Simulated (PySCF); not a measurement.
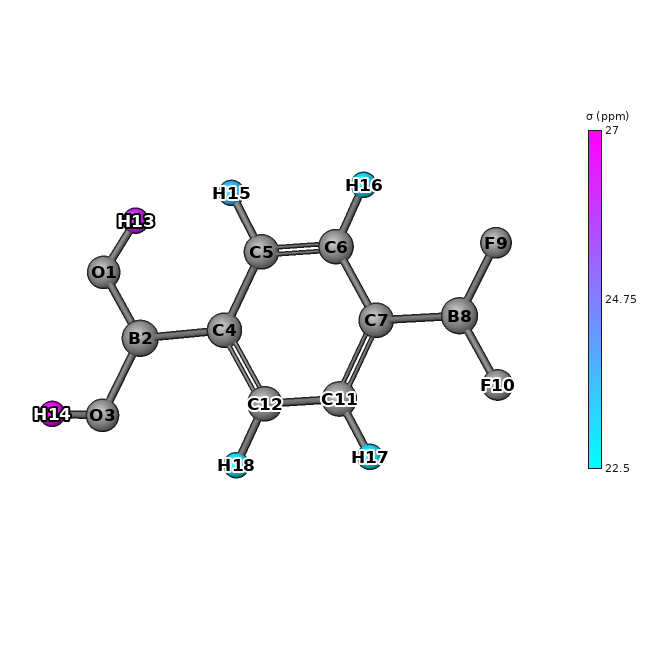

Atoms are coloured by their isotropic NMR shieldings (H only, the others grey). The geometry was computed by an optimisation with PBE0-D3(BJ)/def2-SVP. No frequency run is at hand to confirm it as a minimum. Properties computed with GIAO PBE0/pcSseg-1 NMR shielding, non-relativistic, IEF-PCM benzene (PySCF 2.14.0).

**Which H atom is the most shielded (lowest chemical shift)?**

H14 (26.83 ppm).

**Which H atom is the least shielded (highest chemical shift)?**

H18 (22.87 ppm).

**How wide is the range of H shifts?**

3.96 ppm.

Give the isotropic NMR shieldings of the H atoms atom by atom.

| atom | σ (ppm) |
| --- | --- |
| H13 | 26.22 |
| H14 | 26.83 |
| H15 | 23.59 |
| H16 | 23.09 |
| H17 | 23.02 |
| H18 | 22.87 |

The PBE0/pcSseg-1 NMR shielding run behind this (18 atoms in its input) needed 73 s on one thread (processor not recorded).
